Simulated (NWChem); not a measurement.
# Energy and gradient calculation, with input and output: CH6SSi2 (part 1 of 2)

System: CH6SSi2, SMILES C1[SiH2][SiH2]S1.
Method: HF/3-21G, RHF (NWChem 7.3.0).

The geometry comes from this level: PBE0-D4/def2-TZVP.

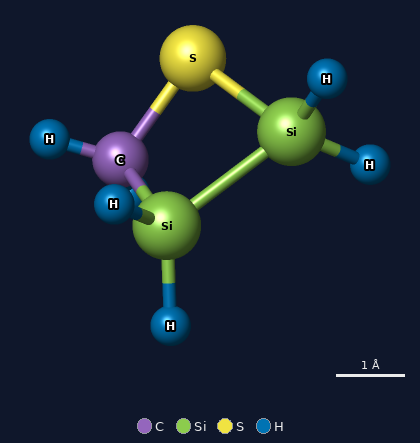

Figure 1. The structure (ball-and-stick view, seen at a tilt). Bond lengths as drawn: C–H 1.09 Å, C–S 1.84 Å, C–Si 1.90 Å, H–Si 1.49 Å, Si–Si 2.32 Å and S–Si 2.16 Å.

## Key numbers

| quantity | value |
| --- | --- |
| outcome | converged |
| total energy | −1011.479101 hartree |
| basis functions | 60 |
| largest force | 2.862 eV/Å |
| HOMO | −9.54 eV |
| LUMO | 2.69 eV |
| dipole moment | 2.80 D |
| hardware | 1 thread of Intel Xeon (Granite Rapids), 16 GiB of memory available, shared host |
| wall time | 3.9 s |
| peak memory | 0.091 GiB |

## Input
```
start mymol
title "CH6SSi2"
memory 2200 mb
charge 0

geometry units angstroms noautosym nocenter noautoz
C       -0.576700       1.262100       0.093300
Si      -0.831300      -0.520100      -0.510300
Si       1.324300      -0.855300       0.279600
S        0.830500       1.008300       1.253900
H       -0.282700       1.951300      -0.699500
H       -1.419600       1.691400       0.636400
H       -1.839900      -1.212000       0.336100
H       -1.218800      -0.677200      -1.940600
H        2.458200      -0.749700      -0.680600
H        1.639000      -1.950200       1.234600
end

basis spherical bse
* library 3-21G
end

scf
thresh 1e-08
maxiter 80
end

task scf gradient
```

Command:
```bash
nwchem mymol.nw > mymol.out
```

## The program's output
```
Northwest Computational Chemistry Package (NWChem) 7.3.0
             --------------------------------------------------------

           Job information
           ---------------

    nwchem branch   = 7.3.0
    use scalapack   = T
    input           = mymol.nw
    prefix          = mymol.
    data base       = ./mymol.db
    status          = startup
    nproc           =        1

           Memory information
           ------------------

    heap     =     72089596 doubles =      550.0 Mbytes
    stack    =     72089601 doubles =      550.0 Mbytes
    global   =    144179200 doubles =     1100.0 Mbytes (distinct from heap & stack)
    total    =    288358397 doubles =     2200.0 Mbytes
    verify   = yes
    hardfail = no

           Directory information
           ---------------------

  0 permanent = .
  0 scratch   = .

                                NWChem Input Module
                                -------------------

                                      CH6SSi2
                                      -------

 Scaling coordinates for geometry "geometry" by  1.889725989
 (inverse scale =  0.529177249)

                             Geometry "geometry" -> ""
                             -------------------------

 Output coordinates in angstroms (scale by  1.889725989 to convert to a.u.)

  No.       Tag          Charge          X              Y              Z
 ---- ---------------- ---------- -------------- -------------- --------------
    1 C                    6.0000    -0.57670000     1.26210000     0.09330000
    2 Si                  14.0000    -0.83130000    -0.52010000    -0.51030000
    3 Si                  14.0000     1.32430000    -0.85530000     0.27960000
    4 S                   16.0000     0.83050000     1.00830000     1.25390000
    5 H                    1.0000    -0.28270000     1.95130000    -0.69950000
    6 H                    1.0000    -1.41960000     1.69140000     0.63640000
    7 H                    1.0000    -1.83990000    -1.21200000     0.33610000
    8 H                    1.0000    -1.21880000    -0.67720000    -1.94060000
    9 H                    1.0000     2.45820000    -0.74970000    -0.68060000
   10 H                    1.0000     1.63900000    -1.95020000     1.23460000

      Atomic Mass
      -----------

      C                 12.000000
      Si                27.976930
      S                 31.972070
      H                  1.007825

 Effective nuclear repulsion energy (a.u.)     275.3214566816

            Nuclear Dipole moment (a.u.)
            ----------------------------
        X                 Y               Z
 ---------------- ---------------- ----------------
    30.3603377325     6.6204660284    30.7624714229

            XYZ format geometry
            -------------------
    10
 geometry
 C                    -0.57670000     1.26210000     0.09330000
 Si                   -0.83130000    -0.52010000    -0.51030000
 Si                    1.32430000    -0.85530000     0.27960000
 S                     0.83050000     1.00830000     1.25390000
 H                    -0.28270000     1.95130000    -0.69950000
 H                    -1.41960000     1.69140000     0.63640000
 H                    -1.83990000    -1.21200000     0.33610000
 H                    -1.21880000    -0.67720000    -1.94060000
 H                     2.45820000    -0.74970000    -0.68060000
 H                     1.63900000    -1.95020000     1.23460000

 ==============================================================================
                                internuclear distances
 ------------------------------------------------------------------------------
       center one      |      center two      | atomic units |  angstroms
 ------------------------------------------------------------------------------
    2 Si               |   1 C                |     3.58819  |     1.89879
    3 Si               |   2 Si               |     4.38437  |     2.32011
    4 S                |   1 C                |     3.48019  |     1.84163
    4 S                |   3 Si               |     4.08203  |     2.16012
    5 H                |   1 C                |     2.06142  |     1.09085
    6 H                |   1 C                |     2.06122  |     1.09075
    7 H                |   2 Si               |     2.81080  |     1.48741
    8 H                |   2 Si               |     2.81601  |     1.49017
    9 H                |   3 Si               |     2.81491  |     1.48959
   10 H                |   3 Si               |     2.80920  |     1.48656
 ------------------------------------------------------------------------------
                         number of included internuclear distances:         10
 ==============================================================================

 ==============================================================================
                                 internuclear angles
 ------------------------------------------------------------------------------
        center 1       |       center 2       |       center 3       |  degrees
 ------------------------------------------------------------------------------
    2 Si               |   1 C                |   4 S                |    99.99
    2 Si               |   1 C                |   5 H                |   113.46
    2 Si               |   1 C                |   6 H                |   115.09
    4 S                |   1 C                |   5 H                |   109.82
    4 S                |   1 C                |   6 H                |   109.33
    5 H                |   1 C                |   6 H                |   108.75
    1 C                |   2 Si               |   3 Si               |    84.42
    1 C                |   2 Si               |   7 H                |   110.28
    1 C                |   2 Si               |   8 H                |   116.04
    3 Si               |   2 Si               |   7 H                |   111.66
    3 Si               |   2 Si               |   8 H                |   123.58
    7 H                |   2 Si               |   8 H                |   108.71
    2 Si               |   3 Si               |   4 S                |    79.43
    2 Si               |   3 Si               |   9 H                |   118.52
    2 Si               |   3 Si               |  10 H                |   121.45
    4 S                |   3 Si               |   9 H                |   113.80
    4 S                |   3 Si               |  10 H                |   113.21
    9 H                |   3 Si               |  10 H                |   107.77
    1 C                |   4 S                |   3 Si               |    90.53
 ------------------------------------------------------------------------------
                            number of included internuclear angles:         19
 ==============================================================================

 Summary of "ao basis" -> "" (spherical)
 ------------------------------------------------------------------------------
       Tag                 Description            Shells   Functions and Types
 ---------------- ------------------------------  ------  ---------------------
 *                           3-21G                    on all atoms

                      Basis "ao basis" -> "ao basis" (spherical)
                      -----
  [basis functions not shown]

 Summary of "ao basis" -> "ao basis" (spherical)
 ------------------------------------------------------------------------------
       Tag                 Description            Shells   Functions and Types
 ---------------- ------------------------------  ------  ---------------------
 C                           3-21G                   5        9   3s2p
 Si                          3-21G                   7       13   4s3p
 S                           3-21G                   7       13   4s3p
 H                           3-21G                   2        2   2s

                                 NWChem SCF Module
                                 -----------------

                                      CH6SSi2

  ao basis        = "ao basis"
  functions       =    60
  atoms           =    10
  closed shells   =    28
  open shells     =     0
  charge          =   0.00
  wavefunction    = RHF
  input vectors   = atomic
  output vectors  = ./mymol.movecs
  use symmetry    = F
  symmetry adapt  = F

 Summary of "ao basis" -> "ao basis" (spherical)
 ------------------------------------------------------------------------------
       Tag                 Description            Shells   Functions and Types
 ---------------- ------------------------------  ------  ---------------------
 C                           3-21G                   5        9   3s2p
 Si                          3-21G                   7       13   4s3p
 S                           3-21G                   7       13   4s3p
 H                           3-21G                   2        2   2s

 Forming initial guess at       0.0s

      Superposition of Atomic Density Guess
      -------------------------------------

 Sum of atomic energies:       -1010.64333731

      Non-variational initial energy
      ------------------------------

 Total energy =   -1012.408995
 1-e energy   =   -1947.281101
 2-e energy   =     659.550650
 HOMO         =      -0.264125
 LUMO         =       0.033428

 Starting SCF solution at       0.1s

 ----------------------------------------------
         Quadratically convergent ROHF

 Convergence threshold     :          1.000E-08
 Maximum no. of iterations :           80
 Final Fock-matrix accuracy:          1.000E-10
 ----------------------------------------------

              iter       energy          gnorm     gmax       time
             ----- ------------------- --------- --------- --------
                 1    -1011.4457691991  5.29D-01  1.01D-01      0.2
                 2    -1011.4762575492  1.72D-01  3.63D-02      0.4
                 3    -1011.4790868082  9.59D-03  2.03D-03      0.7
                 4    -1011.4791005694  6.01D-05  1.61D-05      1.3
                 5    -1011.4791005700  2.24D-09  7.12D-10      2.4

       Final RHF  results
       ------------------

         Total SCF energy =  -1011.479100570005
      One-electron energy =  -1948.656642599847
      Two-electron energy =    661.856085348219
 Nuclear repulsion energy =    275.321456681622

        Time for solution =      2.3s

             Final eigenvalues
             -----------------

              1
    1  -91.2990
    2  -68.3154
    3  -68.3104
    4  -11.2053
    5   -8.8990
    6   -6.5733
    7   -6.5721
    8   -6.5689
    9   -6.1327
   10   -6.1241
   11   -4.2287
   12   -4.2269
   13   -4.2264
   14   -4.2203
   15   -4.2188
   16   -4.2181
   17   -1.0577
   18   -0.8630
   19   -0.7603
   20   -0.6694
   21   -0.6096
   22   -0.5524
   23   -0.5106
   24   -0.4841
   25   -0.4754
   26   -0.4212
   27   -0.3785
   28   -0.3505
   29    0.0988
   30    0.1031
   31    0.1478
   32    0.2030
   33    0.2266
   34    0.2319
   35    0.2795
   36    0.2881
   37    0.3090
   38    0.3365

                       ROHF Final Molecular Orbital Analysis
                       -------------------------------------

 Vector   17  Occ=2.000000D+00  E=-1.057709D+00
              MO Center=  9.4D-02,  9.5D-01,  5.3D-01, r^2= 1.6D+00
   Bfn.  Coefficient  Atom+Function         Bfn.  Coefficient  Atom+Function
  ----- ------------  ---------------      ----- ------------  ---------------
     6      0.458790   1 C  s                41      0.319632   4 S  s
    45      0.277969   4 S  s                37     -0.271780   4 S  s
     1     -0.150879   1 C  s

 Vector   18  Occ=2.000000D+00  E=-8.630005D-01
              MO Center=  9.0D-02,  9.4D-01,  4.7D-01, r^2= 2.8D+00
   Bfn.  Coefficient  Atom+Function         Bfn.  Coefficient  Atom+Function
  ----- ------------  ---------------      ----- ------------  ---------------
     6      0.504569   1 C  s                45     -0.438508   4 S  s
    41     -0.290764   4 S  s                37      0.264253   4 S  s

 Vector   19  Occ=2.000000D+00  E=-7.602915D-01
              MO Center=  1.6D-03, -4.0D-01, -6.5D-02, r^2= 3.6D+00
   Bfn.  Coefficient  Atom+Function         Bfn.  Coefficient  Atom+Function
  ----- ------------  ---------------      ----- ------------  ---------------
    15      0.285846   2 Si s                19      0.257658   2 Si s
    11     -0.233669   2 Si s                28      0.229354   3 Si s
    32      0.228621   3 Si s                45     -0.227562   4 S  s
    24     -0.184543   3 Si s                41     -0.151597   4 S  s

 Vector   20  Occ=2.000000D+00  E=-6.694405D-01
              MO Center=  5.0D-01, -5.6D-01, -7.3D-05, r^2= 5.0D+00
   Bfn.  Coefficient  Atom+Function         Bfn.  Coefficient  Atom+Function
  ----- ------------  ---------------      ----- ------------  ---------------
    32      0.324431   3 Si s                19     -0.242858   2 Si s
    28      0.234414   3 Si s                24     -0.200051   3 Si s
    15     -0.184223   2 Si s                45     -0.166412   4 S  s
    11      0.158785   2 Si s
```
